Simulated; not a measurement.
**ZrH: from a guess to a relaxed structure**

Aim: relax a trial structure of ZrH and see where it ends.

Computed with an electronic-structure code (DFT PBE, scalar-relativistic, plane waves, PAW, unless a step's input says otherwise).

**1. The structure to begin with**

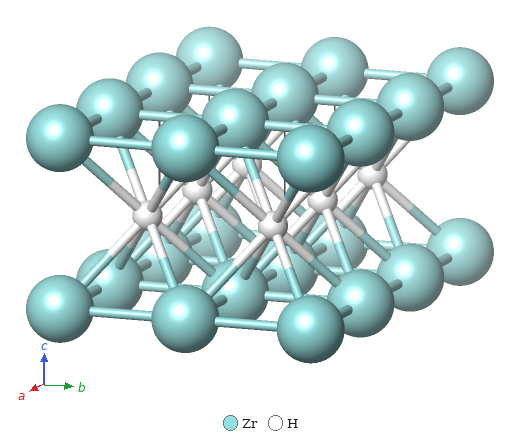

Start, viewed slightly off an axis; zirconium light teal, hydrogen white. 3×2×1 cells are drawn. Atoms on the faces are drawn again on the opposite ones.

As a file:

```cif
data_structure
_symmetry_space_group_name_H-M 'P4/mmm'
_symmetry_Int_Tables_number 123
_cell_length_a 2.6808
_cell_length_b 2.6808
_cell_length_c 3.4671
_cell_angle_alpha 90.000
_cell_angle_beta 90.000
_cell_angle_gamma 90.000
_cell_volume 24.92
loop_
_atom_site_label
_atom_site_type_symbol
_atom_site_symmetry_multiplicity
_atom_site_Wyckoff_symbol
_atom_site_fract_x
_atom_site_fract_y
_atom_site_fract_z
_atom_site_occupancy
Zr1 Zr 1 a 0.00000 0.00000 0.00000 1
H1 H 1 d 0.50000 0.50000 0.50000 1
```

Recipe of the guess: species swapped into a database cell of MnPt (P4/mmm, No. 123), with Zr on the Mn sites and H on the Pt sites. Lengths come from tabulated atomic sizes and are only a guess.

**2. The guess as it stands, on a coarse mesh**

Contents of input.yaml:

```yaml
crystal:
  lattice:
    - [2.68084963, 0.0, 0.0]
    - [0.0, 2.68084963, 0.0]
    - [0.0, 0.0, 3.46710605]
  atoms:
    - { symbol: Zr, position: [0.0, 0.0, 0.0] }
    - { symbol: H, position: [0.5, 0.5, 0.5] }
basis:
  ecutwfc: 420
kpoints:
  mp_grid: { grid: [6, 6, 6] }
hamiltonian:
  xc: pbe
scf:
  occupations: { method: gaussian, width: 0.1 }
  lower_state_search: "off"
output:
  forces: true
  stress: true
  eigenvalues: true
```

Started as:

```console
$ dft run input.yaml --threads 1 --pin off --max-ram 2560MiB --backend cpu --events-out ev --progress --plain --runs-dir out
```

What it wrote (excerpt; [...] marks lines left out):

```text
Warning: RAYON_NUM_THREADS=1 ignored (pool sized by the plan → 1); use --threads N
[...]
Pseudopotentials: kind: paw
Pseudopotential: Zr, paw, valence charge 12, recommended cutoff 420 eV (normal), Zr.paw
Pseudopotential: H, paw, valence charge 1, recommended cutoff 420 eV (normal), H.paw
Functional definition: PBE
[...]
Crystal: 2 atoms, lattice volume = 24.918 Å³
Basis set: ecut = 420 eV, 511 PW (Γ), exchange–correlation on 36×36×48 points (8 copies of the dense FFT grid, shifted against one another)
Bands: 11, of which v1, the nominal top of the filled ones, is band 7 counted from 1 (6 counted from 0)
Symmetry: 16 space group operations
Space group: P4/mmm (ITA 123), of the structure as read, at distance tolerance 2.9e-5 Å
[...]
SCF converged after 6 iterations
Free energy (F): -4198.521975 eV
[...]
E sigma→0 (E₀):  -4198.520150 eV
Entropy (-TS):   -0.003649 eV (-1.824 meV/atom)
Fermi energy:    13.629215 eV
[...]
--- Forces (eV/Å), atoms counted from 1 ---
  atom   1  Zr    -0.00000000     0.00000000     0.00000000
  atom   2  H      0.00000000    -0.00000000    -0.00000000
[...]
--- Stress (GPa, compression-positive) ---
       21.348851       0.000000       0.000000
        0.000000      21.348851       0.000000
        0.000000       0.000000     -19.913960
  P = ⅓ Tr σ = 7.5946 GPa (75.946 kbar)
--- Band table (eV; the first three rows and the last of 40) ---
  k-point 0: bands = ["-35.0751", "-13.0882", "-11.9027", "-11.9027", "5.4195", "11.4613", "11.4697", "18.8010", "18.8010", "20.5838", "20.8413"]
[...]
```

Wall time 0.69 s (1 thread of Arm Neoverse V2, shared host); peak memory 0.26 GiB.

Read-out: pressure 7.6 GPa, largest force 0.00 eV/Å, gap on this mesh none (metal). A guess like this is first relaxed loosely on the coarse mesh.

**3. Rough relaxation on the coarse mesh**

Edit input.yaml of step 2 so:

```diff
@@ -21 +21,6 @@
   eigenvalues: true
+relax:
+  adjacent_minimum: "off"
+  f_tol: 0.04
+  max_steps: 70
+  cell: { stress_tol: 0.4 }
```

Started as:

```console
$ dft run input.yaml --threads 1 --pin off --max-ram 2560MiB --backend cpu --events-out ev --progress --plain --runs-dir out
```

What it wrote:

```text
Warning: RAYON_NUM_THREADS=1 ignored (pool sized by the plan → 1); use --threads N
Engine: dft, aarch64-unknown-linux-gnu
[... 4 set-up lines as earlier in the session ...]
  parameter kappa = 0.804
  parameter beta = 0.06672455060314922
  exchange = pbe_x(kappa = kappa, mu = beta*pi^2/3)
  correlation = pbe_c(beta = beta)
Crystal: 2 atoms, lattice volume = 24.918 Å³
Basis set: ecut = 420 eV, 511 PW (Γ), exchange–correlation on 36×36×48 points (8 copies of the dense FFT grid, shifted against one another)
Bands: 11, of which v1, the nominal top of the filled ones, is band 7 counted from 1 (6 counted from 0)
[... 2 set-up lines as earlier in the session ...]
k-points: 40 of 216
Non-local potential: Zr, projectors of the file, l = 0: 3, l = 1: 2, l = 2: 2, l = 3: 2
Non-local potential: H, projectors of the file, l = 0: 2, l = 1: 1
PAW form: soft (Blöchl's): semilocal exchange-correlation on the pseudo side does not see the compensation charge
PAW one-centre angular grid: Zr, 590 points (default); XC on 64 Gauss nodes
PAW one-centre angular grid: H, 110 points (default); XC on 64 Gauss nodes
Initial density: superposition of atomic densities (neutral atoms: chi_scale 0, normalization atom), corrected by the library's trained network
Initial wavefunctions: pseudopotential atomic-orbital guess
Functional: x = pbe(κ = 0.804, μ = 0.2195149727645171), c = pbe(β = 0.06672455060314922)
SCF iter   1: F=—  HF=-4198.528604 eV  |F-HF|=—  |Δ(HF+E_count)|=         —  Δρ=7.00e-3  dr2=2.29e-2  ethr=1.77e-3  ⟨swp⟩=5.0  Hψ=2333  notcnv=0
preconditioner: auto → none  [insulator: Δε(μ)=0.134 eV  Ē_g=6.544 eV  σ=0.100 eV  W_gap=0.66  n_scr=6 (ndim 8)  ℏωp=16.6 eV  f_vac=0.000  D(μ)=0.65/eV (n_scr^D=2)  ε∞_Penn≈7.5]
SCF iter   2: F=—  HF=-4198.521902 eV  |F-HF|=—  |Δ(HF+E_count)|=   6.70e-3  Δρ=2.79e-3  dr2=1.38e-3  ethr=1.76e-4  ⟨swp⟩=1.7  Hψ=797  notcnv=0  defer=3
SCF iter   3: F=—  HF=-4198.521877 eV  |F-HF|=—  |Δ(HF+E_count)|=   2.55e-5  Δρ=1.27e-3  dr2=1.99e-4  ethr=1.06e-5  ⟨swp⟩=2.3  Hψ=533  notcnv=0  defer=3
SCF iter   4: F=—  HF=-4198.521939 eV  |F-HF|=—  |Δ(HF+E_count)|=   6.28e-5  Δρ=3.87e-4  dr2=2.01e-5  ethr=1.53e-6  ⟨swp⟩=1.0  Hψ=429  notcnv=0  defer=3
SCF iter   5: F=—  HF=-4198.521974 eV  |F-HF|=—  |Δ(HF+E_count)|=   3.51e-5  Δρ=6.06e-5  dr2=3.34e-7  ethr=1.55e-7  ⟨swp⟩=1.9  Hψ=575  notcnv=0  defer=3
SCF iter   6: F=-4198.521975 eV  HF=-4198.521975 eV  |F-HF|=1.75e-10  |Δ(HF+E_count)|=   2.63e-7  Δρ=5.24e-6  dr2=4.97e-9  ethr=7.69e-10  ⟨swp⟩=5.5  Hψ=2035  notcnv=0
SCF 1 converged in 6 iterations: F = -4198.521975 eV  dr2 = 4.97e-9
relax step   1: F+E_penalty+E_count = -4198.52197471 eV  Δ(F+E_penalty+E_count) = +0.000e0 eV  max|allowed force component| = 5.019e-30 eV/Å  Δτ_max = 0.0000 Å  P = +7.595 GPa  Ω = 24.918 Å³  (6 SCF iters, dr2 threshold 1.00e-7 eV, accepted)
Crystal: 2 atoms, lattice volume = 25.664 Å³
Initial density: handed on by an earlier stage of this run
Initial wavefunctions: those handed on with the density
iter 1 solved again at ethr=1.41e-3 eV; its pass at ethr=3.10e-3 eV (dr2=1.83e-1 eV) is discarded
SCF iter   1: F=—  HF=-4198.919592 eV  |F-HF|=—  |Δ(HF+E_count)|=         —  Δρ=1.96e-2  dr2=1.85e-1  ethr=1.41e-3  ⟨swp⟩=1.0  Hψ=3113  notcnv=0
preconditioner: auto → none  [metal: Δε(μ)=0.097 eV  Ē_g=6.377 eV  σ=0.100 eV  W_gap=0.50  n_scr=6 (ndim 8)  ℏωp=16.4 eV  f_vac=0.000  D(μ)=1.67/eV (n_scr^D=18)]
SCF iter   2: F=—  HF=-4198.869873 eV  |F-HF|=—  |Δ(HF+E_count)|=   4.97e-2  Δρ=5.60e-3  dr2=6.56e-3  ethr=1.41e-3  ⟨swp⟩=2.7  Hψ=764  notcnv=0
SCF iter   3: F=—  HF=-4198.867952 eV  |F-HF|=—  |Δ(HF+E_count)|=   1.92e-3  Δρ=2.22e-3  dr2=5.95e-4  ethr=5.05e-5  ⟨swp⟩=1.6  Hψ=726  notcnv=0
SCF iter   4: F=—  HF=-4198.867907 eV  |F-HF|=—  |Δ(HF+E_count)|=   4.52e-5  Δρ=7.89e-4  dr2=6.24e-5  ethr=4.58e-6  ⟨swp⟩=1.0  Hψ=434  notcnv=0
SCF iter   5: F=—  HF=-4198.867950 eV  |F-HF|=—  |Δ(HF+E_count)|=   4.38e-5  Δρ=1.14e-4  dr2=9.66e-7  ethr=4.80e-7  ⟨swp⟩=1.8  Hψ=512  notcnv=0
SCF iter   6: F=-4198.867951 eV  HF=-4198.867951 eV  |F-HF|=9.84e-9  |Δ(HF+E_count)|=   8.62e-7  Δρ=1.23e-5  dr2=1.37e-8  ethr=1.54e-9  ⟨swp⟩=5.3  Hψ=2066  notcnv=0
the search or the solves at the SCF's close seem to have found levels that the self-consistency loop had missed (the run counts 1). By its estimate they hold under 1e-12 electrons; where the run keeps them, the occupations were computed again with them
SCF 2 converged in 6 iterations: F = -4198.867951 eV  dr2 = 1.37e-8
relax step   2: F+E_penalty+E_count = -4198.86795126 eV  Δ(F+E_penalty+E_count) = -3.460e-1 eV  max|allowed force component| = 4.930e-32 eV/Å  Δτ_max = 0.0000 Å  P = +0.778 GPa  Ω = 25.664 Å³  energy of the carried Pulay correction = -4.725e-4 eV  (6 SCF iters, dr2 threshold 2.00e-7 eV, accepted)
Crystal: 2 atoms, lattice volume = 25.188 Å³
Basis set: ecut = 420 eV, 487 PW (Γ), exchange–correlation on 36×36×48 points (8 copies of the dense FFT grid, shifted against one another)
iter 1 solved again at ethr=4.47e-4 eV; its pass at ethr=3.10e-3 eV (dr2=5.81e-2 eV) is discarded
SCF iter   1: F=—  HF=-4199.074470 eV  |F-HF|=—  |Δ(HF+E_count)|=         —  Δρ=1.18e-2  dr2=5.91e-2  ethr=4.47e-4  ⟨swp⟩=1.0  Hψ=3099  notcnv=0
preconditioner: auto → none  [metal: Δε(μ)=0.069 eV  Ē_g=6.475 eV  σ=0.100 eV  W_gap=0.36  n_scr=6 (ndim 8)  ℏωp=16.5 eV  f_vac=0.000  D(μ)=1.63/eV (n_scr^D=18)]
SCF iter   2: F=—  HF=-4199.057850 eV  |F-HF|=—  |Δ(HF+E_count)|=   1.66e-2  Δρ=3.23e-3  dr2=1.39e-3  ethr=4.47e-4  ⟨swp⟩=2.9  Hψ=765  notcnv=0
SCF iter   3: F=—  HF=-4199.057690 eV  |F-HF|=—  |Δ(HF+E_count)|=   1.60e-4  Δρ=1.39e-3  dr2=1.95e-4  ethr=1.07e-5  ⟨swp⟩=2.1  Hψ=595  notcnv=0
SCF iter   4: F=—  HF=-4199.057745 eV  |F-HF|=—  |Δ(HF+E_count)|=   5.45e-5  Δρ=5.74e-4  dr2=5.05e-5  ethr=1.50e-6  ⟨swp⟩=2.1  Hψ=558  notcnv=0
SCF iter   5: F=—  HF=-4199.057745 eV  |F-HF|=—  |Δ(HF+E_count)|=   5.39e-7  Δρ=1.17e-4  dr2=1.59e-6  ethr=3.88e-7  ⟨swp⟩=2.0  Hψ=528  notcnv=0
SCF iter   6: F=-4199.057746 eV  HF=-4199.057746 eV  |F-HF|=6.30e-9  |Δ(HF+E_count)|=   7.01e-7  Δρ=1.04e-5  dr2=1.15e-8  ethr=1.54e-9  ⟨swp⟩=5.0  Hψ=2077  notcnv=0
SCF 3 converged in 6 iterations: F = -4199.057746 eV  dr2 = 1.15e-8
relax step   3: F+E_penalty+E_count = -4199.05774576 eV  Δ(F+E_penalty+E_count) = -1.898e-1 eV  max|allowed force component| = 1.602e-31 eV/Å  Δτ_max = 0.0000 Å  P = +1.177 GPa  Ω = 25.188 Å³  energy of the carried Pulay correction = -2.938e-4 eV  (6 SCF iters, dr2 threshold 2.00e-7 eV, accepted)
Crystal: 2 atoms, lattice volume = 24.809 Å³
Basis set: ecut = 420 eV, 469 PW (Γ), exchange–correlation on 36×36×48 points (8 copies of the dense FFT grid, shifted against one another)
iter 1 solved again at ethr=4.04e-4 eV; its pass at ethr=3.10e-3 eV (dr2=5.25e-2 eV) is discarded
SCF iter   1: F=—  HF=-4199.177174 eV  |F-HF|=—  |Δ(HF+E_count)|=         —  Δρ=1.22e-2  dr2=5.35e-2  ethr=4.04e-4  ⟨swp⟩=1.0  Hψ=3114  notcnv=0
preconditioner: auto → none  [metal: Δε(μ)=0.120 eV  Ē_g=6.548 eV  σ=0.100 eV  W_gap=0.48  n_scr=6 (ndim 8)  ℏωp=16.7 eV  f_vac=0.000  D(μ)=1.72/eV (n_scr^D=18)]
SCF iter   2: F=—  HF=-4199.161275 eV  |F-HF|=—  |Δ(HF+E_count)|=   1.59e-2  Δρ=3.48e-3  dr2=1.24e-3  ethr=4.04e-4  ⟨swp⟩=2.8  Hψ=676  notcnv=0
SCF iter   3: F=—  HF=-4199.161365 eV  |F-HF|=—  |Δ(HF+E_count)|=   9.00e-5  Δρ=1.43e-3  dr2=1.80e-4  ethr=9.57e-6  ⟨swp⟩=1.0  Hψ=440  notcnv=0
SCF iter   4: F=—  HF=-4199.161395 eV  |F-HF|=—  |Δ(HF+E_count)|=   2.99e-5  Δρ=7.66e-5  dr2=6.11e-7  ethr=1.39e-6  ⟨swp⟩=1.9  Hψ=597  notcnv=0
SCF iter   5: F=-4199.161396 eV  HF=-4199.161396 eV  |F-HF|=5.75e-8  |Δ(HF+E_count)|=   4.63e-7  Δρ=1.61e-5  dr2=8.09e-8  ethr=1.54e-9  ⟨swp⟩=5.0  Hψ=2073  notcnv=0
SCF 4 converged in 5 iterations: F = -4199.161396 eV  dr2 = 8.09e-8
relax step   4: F+E_penalty+E_count = -4199.16139568 eV  Δ(F+E_penalty+E_count) = -1.036e-1 eV  max|allowed force component| = 4.314e-32 eV/Å  Δτ_max = 0.0000 Å  P = +2.837 GPa  Ω = 24.809 Å³  energy of the carried Pulay correction = -1.634e-4 eV  (5 SCF iters, dr2 threshold 2.00e-7 eV, accepted)
Crystal: 2 atoms, lattice volume = 25.408 Å³
Basis set: ecut = 420 eV, 477 PW (Γ), exchange–correlation on 36×36×48 points (8 copies of the dense FFT grid, shifted against one another)
iter 1 solved again at ethr=1.86e-4 eV; its pass at ethr=3.10e-3 eV (dr2=2.41e-2 eV) is discarded
SCF iter   1: F=—  HF=-4199.173544 eV  |F-HF|=—  |Δ(HF+E_count)|=         —  Δρ=7.89e-3  dr2=2.44e-2  ethr=1.86e-4  ⟨swp⟩=1.0  Hψ=3185  notcnv=0
preconditioner: auto → none  [metal: Δε(μ)=0.073 eV  Ē_g=6.427 eV  σ=0.100 eV  W_gap=0.39  n_scr=6 (ndim 8)  ℏωp=16.5 eV  f_vac=0.000  D(μ)=1.52/eV (n_scr^D=18)]
SCF iter   2: F=—  HF=-4199.166364 eV  |F-HF|=—  |Δ(HF+E_count)|=   7.18e-3  Δρ=1.97e-3  dr2=3.44e-4  ethr=1.86e-4  ⟨swp⟩=2.0  Hψ=624  notcnv=0
SCF iter   3: F=—  HF=-4199.166402 eV  |F-HF|=—  |Δ(HF+E_count)|=   3.79e-5  Δρ=8.48e-4  dr2=6.17e-5  ethr=2.65e-6  ⟨swp⟩=1.1  Hψ=451  notcnv=0
SCF iter   4: F=—  HF=-4199.166324 eV  |F-HF|=—  |Δ(HF+E_count)|=   7.81e-5  Δρ=8.85e-5  dr2=1.55e-6  ethr=4.74e-7  ⟨swp⟩=2.4  Hψ=703  notcnv=0
SCF iter   5: F=-4199.166324 eV  HF=-4199.166324 eV  |F-HF|=3.09e-8  |Δ(HF+E_count)|=   1.56e-7  Δρ=3.07e-5  dr2=1.22e-7  ethr=1.54e-9  ⟨swp⟩=5.3  Hψ=2040  notcnv=0
SCF 5 converged in 5 iterations: F = -4199.166324 eV  dr2 = 1.22e-7
relax step   5: F+E_penalty+E_count = -4199.16632425 eV  Δ(F+E_penalty+E_count) = -4.929e-3 eV  max|allowed force component| = 4.930e-32 eV/Å  Δτ_max = 0.0000 Å  P = +0.300 GPa  Ω = 25.408 Å³  energy of the carried Pulay correction = -5.171e-4 eV  (5 SCF iters, dr2 threshold 2.00e-7 eV, accepted)
Crystal: 2 atoms, lattice volume = 25.453 Å³
Basis set: ecut = 420 eV, 485 PW (Γ), exchange–correlation on 36×36×48 points (8 copies of the dense FFT grid, shifted against one another)
iter 1 solved again at ethr=5.70e-5 eV; its pass at ethr=3.10e-3 eV (dr2=7.41e-3 eV) is discarded
SCF iter   1: F=—  HF=-4199.175938 eV  |F-HF|=—  |Δ(HF+E_count)|=         —  Δρ=4.21e-3  dr2=7.23e-3  ethr=5.70e-5  ⟨swp⟩=1.0  Hψ=2915  notcnv=0
preconditioner: auto → none  [insulator: Δε(μ)=0.242 eV  Ē_g=6.408 eV  σ=0.100 eV  W_gap=0.60  n_scr=6 (ndim 8)  ℏωp=16.5 eV  f_vac=0.000  D(μ)=1.79/eV (n_scr^D=18)  ε∞_Penn≈7.6]
SCF iter   2: F=—  HF=-4199.173892 eV  |F-HF|=—  |Δ(HF+E_count)|=   2.05e-3  Δρ=9.59e-4  dr2=7.84e-5  ethr=5.56e-5  ⟨swp⟩=2.0  Hψ=636  notcnv=0
SCF iter   3: F=—  HF=-4199.173815 eV  |F-HF|=—  |Δ(HF+E_count)|=   7.68e-5  Δρ=4.26e-4  dr2=1.51e-5  ethr=6.03e-7  ⟨swp⟩=1.8  Hψ=617  notcnv=0
SCF iter   4: F=—  HF=-4199.173821 eV  |F-HF|=—  |Δ(HF+E_count)|=   5.33e-6  Δρ=1.46e-4  dr2=1.77e-6  ethr=1.16e-7  ⟨swp⟩=1.3  Hψ=471  notcnv=0
SCF iter   5: F=-4199.173821 eV  HF=-4199.173821 eV  |F-HF|=3.39e-9  |Δ(HF+E_count)|=   6.56e-7  Δρ=2.54e-5  dr2=6.37e-8  ethr=1.54e-9  ⟨swp⟩=2.7  Hψ=1582  notcnv=0
the search or the solves at the SCF's close seem to have found levels that the self-consistency loop had missed (the run counts 2). By its estimate they hold under 1e-12 electrons; where the run keeps them, the occupations were computed again with them
SCF 6 converged in 5 iterations: F = -4199.173821 eV  dr2 = 6.37e-8
relax step   6: F+E_penalty+E_count = -4199.17382117 eV  Δ(F+E_penalty+E_count) = -7.497e-3 eV  max|allowed force component| = 3.698e-32 eV/Å  Δτ_max = 0.0000 Å  P = +0.077 GPa  Ω = 25.453 Å³  energy of the carried Pulay correction = -5.206e-4 eV  (5 SCF iters, dr2 threshold 2.00e-7 eV, accepted)
Basis set: ecut = 420 eV, 485 PW (Γ), exchange–correlation on 40×40×40 points (8 copies of the dense FFT grid, shifted against one another)
Initial wavefunctions: pseudopotential atomic-orbital guess (no wavefunctions were taken with the density)
iter 1 solved again at ethr=2.04e-7 eV; its pass at ethr=3.10e-3 eV (dr2=2.66e-5 eV) is discarded
SCF iter   1: F=—  HF=-4199.176226 eV  |F-HF|=—  |Δ(HF+E_count)|=         —  Δρ=5.09e-4  dr2=5.59e-6  ethr=2.04e-7  ⟨swp⟩=2.8  Hψ=3495  notcnv=0
preconditioner: auto → none  [insulator: Δε(μ)=0.299 eV  Ē_g=6.408 eV  σ=0.100 eV  W_gap=0.76  n_scr=6 (ndim 8)  ℏωp=16.5 eV  f_vac=0.000  D(μ)=1.87/eV (n_scr^D=18)  ε∞_Penn≈7.6]
SCF iter   2: F=—  HF=-4199.176347 eV  |F-HF|=—  |Δ(HF+E_count)|=   1.21e-4  Δρ=2.56e-4  dr2=1.28e-6  ethr=4.30e-8  ⟨swp⟩=2.0  Hψ=481  notcnv=0
SCF iter   3: F=—  HF=-4199.176375 eV  |F-HF|=—  |Δ(HF+E_count)|=   2.79e-5  Δρ=2.68e-5  dr2=1.03e-7  ethr=9.87e-9  ⟨swp⟩=2.0  Hψ=547  notcnv=0
SCF iter   4: F=—  HF=-4199.176375 eV  |F-HF|=—  |Δ(HF+E_count)|=   1.40e-7  Δρ=3.87e-6  dr2=1.31e-9  ethr=7.90e-10  ⟨swp⟩=2.6  Hψ=642  notcnv=0
SCF iter   5: F=-4199.176375 eV  HF=-4199.176375 eV  |F-HF|=5.46e-11  |Δ(HF+E_count)|=   1.91e-9  Δρ=6.28e-7  dr2=5.39e-11  ethr=9.85e-12  ⟨swp⟩=4.0  Hψ=1336  notcnv=0
SCF 7 converged in 5 iterations: F = -4199.176375 eV  dr2 = 5.39e-11
relax step   7: F+E_penalty+E_count = -4199.17637487 eV  Δ(F+E_penalty+E_count) = -2.554e-3 eV  max|allowed force component| = 8.012e-32 eV/Å  Δτ_max = 0.0000 Å  P = +0.133 GPa  Ω = 25.453 Å³  stress off target by 1.52e-1 GPa  SCF on the basis re-selected at this cell (its energy is not comparable with the rows above)  (5 SCF iters)
basis re-selected at this cell: Δ(F+E_penalty+E_count) = -2.554e-3 eV, ΔP = +0.056 GPa vs the last step (what re-selecting the basis moved, of the pressure what is left beyond the Pulay correction that the steps carried, after the strain that the cell walked since its last selection, with what the two solves' SCF thresholds leave and, on support functions, any second-order correction that the steps lacked; it is no measure of the basis error at this ecutwfc). The dense FFT grid was sized anew with the basis: this SCF ran on 20×20×20 points, the steps before it on 18×18×24, so part of this shift can come from that change (see relax.cell in the input reference). This SCF's stress stands 1.52e-1 GPa from its target on what of the cell is left free (relax.cell.stress_tol is 4.00e-1 GPa) and its largest allowed force component is 8.01e-32 eV/Å (relax.f_tol is 4.00e-2 eV/Å): within both
SCF converged after 5 iterations
Free energy (F): -4199.176375 eV
Harris-Foulkes:  -4199.176375 eV  (|F-HF|=5.46e-11)
Internal energy: -4199.167045 eV  (E = F + TS)
E sigma→0 (E₀):  -4199.171710 eV
Entropy (-TS):   -0.009330 eV (-4.665 meV/atom)
Fermi energy:    13.228997 eV
--- Per-component energies (eV) ---
  E_band       = -97.279788
  E_kinetic    = 347.182551
  E_local      = -656.058054  (includes V_loc(G=0)·N_el)
  E_nonlocal   = 83.045179
  E_hartree    = 206.456060
  E_xc         = -170.726200
  E_vxc        = -202.777227  (∫ρ·V_xc dr)
  E_paw        = -2954.993910  (= ΣΔE_a)
  E_vpaw       = -81.583463  (= ΣTr[D̂ρ^β])
  E_aug_tail   = -0.000999  (compensation charges beyond the density's cutoff)
  E_ewald      = -1054.071672
  E_smearing   = -0.009330  (= −TS)
  E_closure    = -0.000000  (closes the sum)
  Σ components = -4199.176375   (vs F -4199.176375, Δ=0.00e0)
--- Forces (eV/Å), atoms counted from 1 ---
  atom   1  Zr     0.00000000     0.00000000     0.00000000
  atom   2  H      0.00000000    -0.00000000     0.00000000
  max |Σ_I F_I| component: 2.47e-31 eV/Å
--- Stress (GPa, compression-positive) ---
        0.122719       0.000000       0.000000
        0.000000       0.122719       0.000000
        0.000000       0.000000       0.152490
  P = ⅓ Tr σ = 0.1326 GPa (1.326 kbar)
--- Band table (eV; the first three rows and the last of 40) ---
  k-point 0: bands = ["-35.3300", "-12.8291", "-12.8291", "-12.8285", "5.1377", "11.5187", "11.5188", "18.5746", "18.5756", "18.5756", "21.0267"]
  k-point 1: bands = ["-35.2977", "-13.1330", "-12.8029", "-12.8029", "5.7143", "11.7153", "12.0433", "17.4629", "17.4629", "18.6557", "19.2846"]
  k-point 2: bands = ["-35.2323", "-13.7039", "-12.7499", "-12.7499", "7.1578", "11.8912", "12.1534", "15.9747", "15.9747", "18.8242", "19.2590"]
  k-point 39: bands = ["-34.9530", "-13.6332", "-13.6326", "-13.6326", "10.8167", "11.2365", "11.2365", "11.2375", "20.7476", "20.7492", "23.0565"]
--- Relaxed structure (6 steps of the walk, 6 accepted, 1 SCFs on fresh bases) ---
  F+E_penalty+E_count = -4199.17637487 eV   max|allowed force component| = 8.012e-32 eV/Å   (the final SCF, on the basis selected at the relaxed cell)
  cell:  # Å, volume = 25.4532 Å³
    - [2.941692212055132, -1.4583537314974944e-33, -2.9609047417411986e-33]
    - [-4.4192537318105896e-35, 2.941692212055131, -1.281583582225071e-33]
    - [-3.529239327924749e-33, -1.6574544658490283e-33, 2.9413573097151944]
  atoms:
    - { symbol: Zr, position: [1.389099210090723e-35, -2.188883603779321e-35, -1.0295115178936058e-84] }
    - { symbol: H, position: [0.5, 0.5, 0.49999999999999994] }
```

Run time: 5.1 s. Hardware: 1 thread of Arm Neoverse V2, shared host; peak memory 0.28 GiB.

Step by step:

| step | E - E(step 1) (eV/cell) | largest force component (eV/Å) | pressure (GPa) | volume (Å³) |
| --- | --- | --- | --- | --- |
| 1 | 0.0000 | 0.0000 | 7.59 | 24.92 |
| 2 | -0.3460 | 0.0000 | 0.78 | 25.66 |
| 3 | -0.5358 | 0.0000 | 1.18 | 25.19 |
| 4 | -0.6394 | 0.0000 | 2.84 | 24.81 |
| 5 | -0.6443 | 0.0000 | 0.30 | 25.41 |
| 6 | -0.6518 | 0.0000 | 0.08 | 25.45 |
| 7 | -0.6544 | 0.0000 | 0.13 | 25.45 |

Step 1 is the start. Step 7 repeats the geometry before it on a plane-wave basis chosen anew for that cell, so its energy need not be comparable with the rows above.

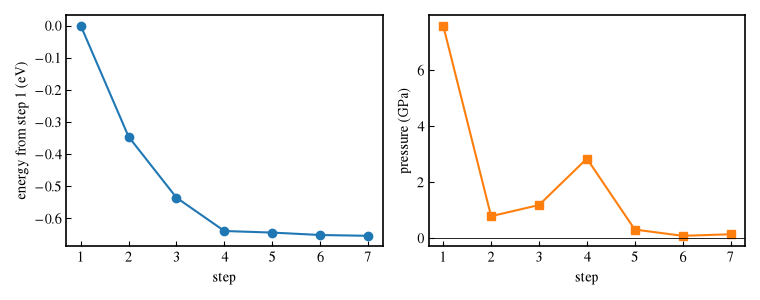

Energy and pressure along the relaxation.

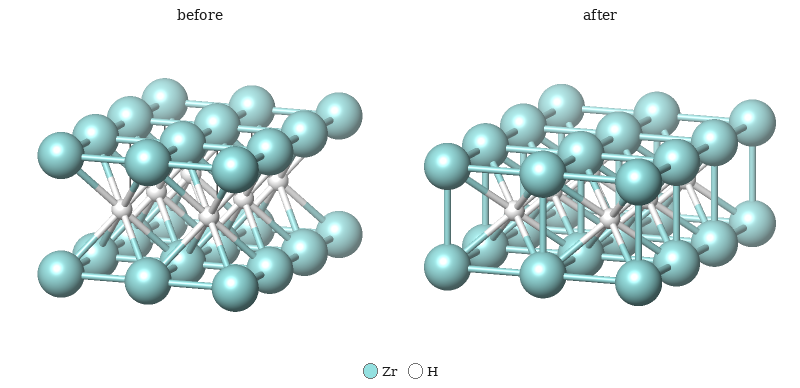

Before and after, at one scale.

|  | before | after | change |
| --- | --- | --- | --- |
| a (Å) | 2.681 | 2.942 | +9.7 % |
| b (Å) | 2.681 | 2.942 | +9.7 % |
| c (Å) | 3.467 | 2.941 | -15.2 % |
| volume (Å³/atom) | 12.46 | 12.73 | +2.1 % |
| shortest distance (Å) | 2.569 | 2.547 | -0.8 % |
| space group (0.01 Å) | P4/mmm | Pm-3m | changed |

(Part 1 of 2 ends here.)
